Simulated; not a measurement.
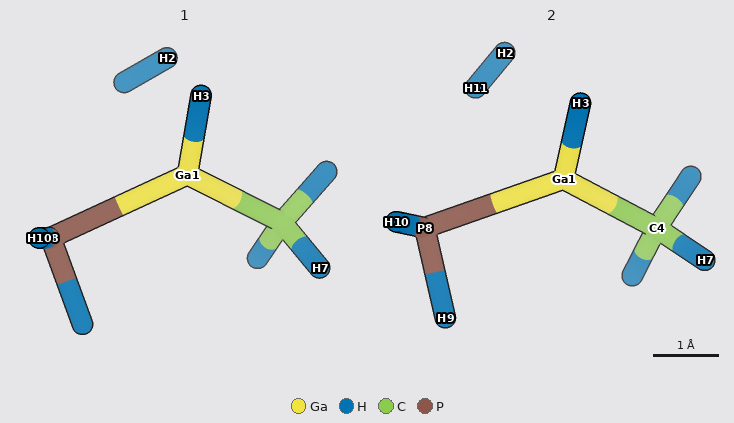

Two geometries of CH$_{8}$GaP, drawn at one scale. One is the start of a relaxation, the other its converged end. A stick model, seen at a tilt.

The calculation used RKS PBE0-D4/def2-SVP. Set-up: no spin polarisation; force threshold 0.03 eV/Å; at most 50 steps.

Q: Which geometry has the lower energy?

A: Structure 1 is the relaxed one. The run was meant to prepare an end point of a later path (reaction) calculation, from a guessed geometry; whether the relaxed structure still is that end point isn't judged here. After 14 accepted moves (17 points after the start) the energy has fallen by 11.5 kJ/mol. The largest force component goes from 1.8 to 0.015 eV/Å. The line search rejected the trial steps at points 3, 9, 16 of the run, counted from 0. The forces were under the threshold at step 10 (counted from 0), but the run went on from there. The atom that moves furthest after the best rigid fit is an H atom (0.46 Å). By element the largest moves are H 0.46 Å, P 0.27 Å, Ga 0.16 Å, C 0.15 Å. Among the contacts that change: H–H 0.721 → 0.765 Å, Ga–P 2.299 → 2.331 Å. Among the angles between lasting bonds that change: Ga–P–H 97.8° → 94.7°. Among other motions, groups turn about C–Ga by about 20°. The run took 39 s on 2 threads of Arm Neoverse V2, on a shared host, peak memory 0.23 GiB.

Limits of the set-up: the start holds two separate molecules, 2.5 Å apart at their closest, whose relative position is a soft coordinate.
